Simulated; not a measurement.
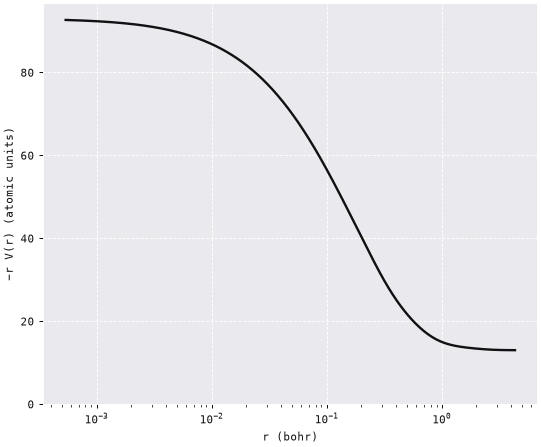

Np¹³⁺ (Z = 93, 80 electrons) in the configuration [Xe] 4f14 5d10 6s2. Theory: scalar-relativistic Kohn-Sham, exchange-only LDA, spin-polarised, spherical densities, finite nucleus (computed with the in-house radial solver).

The plot shows the screened charge −r V(r) of the Kohn-Sham potential.

> Read the plot.

Close to the nucleus it reaches 92.7, near the nuclear charge 93; inside the finite nucleus, left of the plot, it would fall to zero. It falls through 53, midway between the nuclear and the ionic charge, at r = 0.12 bohr, and stands at 13.01 at the end of the plot (r = 4.3 bohr); the net charge is +13. The exact potential would level off one unit above the net charge.

Run time: the run behind this took 12 s on one thread (processor not recorded).
